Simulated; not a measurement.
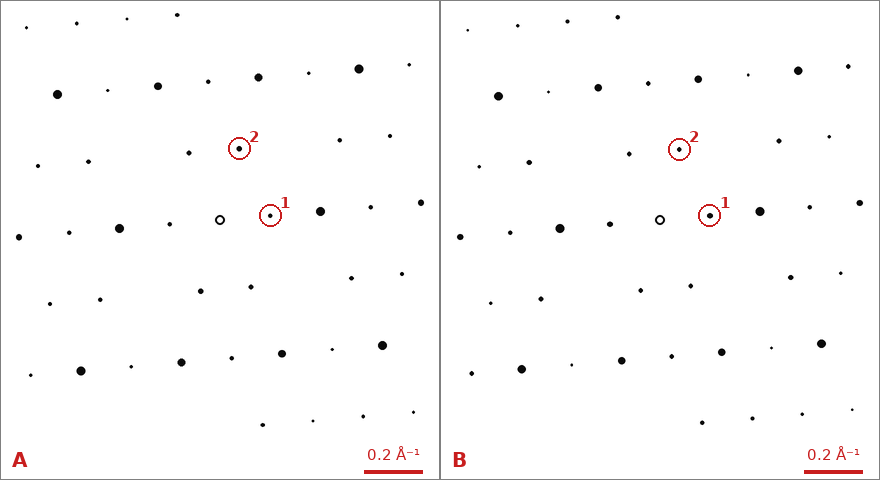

Kinematic electron diffraction patterns (200 kV, B = 0.5 Å², same scale) along [011] of the run's own cell, for the start and the end of one relaxation of Sb3S with DFT PBE, scalar-relativistic, plane waves, PAW. k mesh 6×6×8. The start is a generated model structure, and the relaxation ends in the nearest stationary point of its symmetry, not necessarily the ground state. Spot 1 is -1 0 0 and spot 2 is 0 -1 1 in both.

Start structure:

```yaml
crystal:
  lattice:
    - [6.53387, 0.00000, 0.00000]
    - [-3.26694, 5.65850, 0.00000]
    - [0.00000, 0.00000, 5.30044]
  atoms:
    - { symbol: Sb, position: [0.83564, 0.67128, 0.25000] }
    - { symbol: Sb, position: [0.16436, 0.83564, 0.75000] }
    - { symbol: Sb, position: [0.32872, 0.16436, 0.25000] }
    - { symbol: Sb, position: [0.16436, 0.32872, 0.75000] }
    - { symbol: Sb, position: [0.83564, 0.16436, 0.25000] }
    - { symbol: Sb, position: [0.67128, 0.83564, 0.75000] }
    - { symbol: S, position: [0.33333, 0.66667, 0.25000] }
    - { symbol: S, position: [0.66667, 0.33333, 0.75000] }
```

> Which pattern belongs to the start structure, and which to the relaxed one?

A is the start: its cell gives d(1) = 5.658 Å, d(2) = 3.868 Å and an angle of 70.0°. B is the relaxed structure, with d(1) = 5.691 Å (+0.6 %), d(2) = 3.912 Å (+1.1 %) and 69.9°.

> Name reflections whose intensity changes strongly on relaxation.

1 0 0 goes from 6.4 to 13 % of the strongest spot.

> Summarise the relaxation behind the change.

The volume changed by +2.8 % to 25.18 Å³ an atom; with the mean shift removed, the atoms moved by up to 0.06 Å relative to the cell; the space group stayed P6_3/mmc (No. 194); the free energy fell by 4.9 meV an atom. Relaxed cell: a = 6.571 Å, b = 6.571 Å, c = 5.388 Å, α = 90.00°, β = 90.00°, γ = 120.00°.

Cost: the PBE cell relaxation behind this (8 atoms in its input) needed 3.3 min (wall time) on one thread of Intel Xeon Platinum 8488C (Sapphire Rapids), with a peak memory of 0.68 GiB. Command: `dft run input.yaml --threads 1 --pin off --max-ram 2560MiB --backend cpu --events-out ev --progress --plain --runs-dir out`. The host was shared, so the time is rough. The program was a development build.
